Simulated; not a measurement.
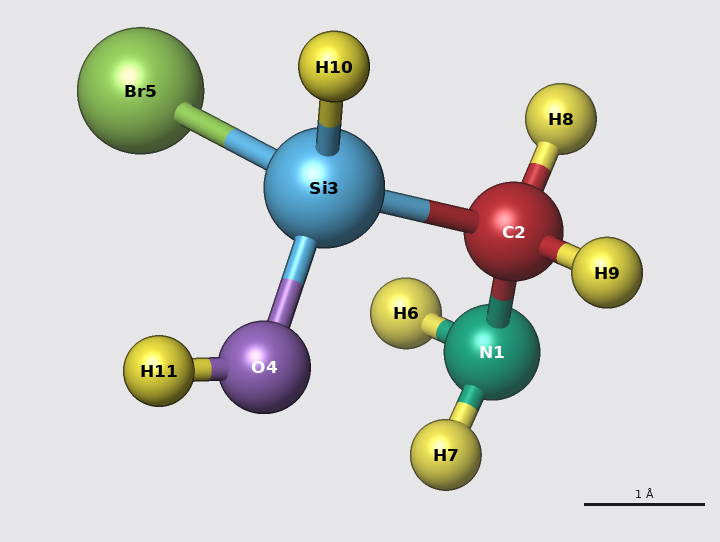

The atoms are numbered. The geometry was computed by an optimisation with PBE-D4/def2-SVP. No frequency run is at hand to confirm it as a minimum.

What are the angles C2–N1–H6, C2–N1–H7, N1–C2–Si3, N1–C2–H8, N1–C2–H9, Si3–C2–H8, Si3–C2–H9, C2–Si3–O4, C2–Si3–Br5, C2–Si3–H10, O4–Si3–Br5, O4–Si3–H10, Br5–Si3–H10, Si3–O4–H11?

| angle | degrees |
| --- | --- |
| C2–N1–H6 | 109.3 |
| C2–N1–H7 | 109.1 |
| N1–C2–Si3 | 113.5 |
| N1–C2–H8 | 110.0 |
| N1–C2–H9 | 109.6 |
| Si3–C2–H8 | 109.7 |
| Si3–C2–H9 | 108.3 |
| C2–Si3–O4 | 104.4 |
| C2–Si3–Br5 | 107.6 |
| C2–Si3–H10 | 117.8 |
| O4–Si3–Br5 | 109.3 |
| O4–Si3–H10 | 111.8 |
| Br5–Si3–H10 | 105.8 |
| Si3–O4–H11 | 116.2 |

Cost: the run behind this (11 atoms in its input) needed 42 s of wall time on 2 threads of AMD EPYC 7R13. The host was shared, so the time is rough. The program was a development build.
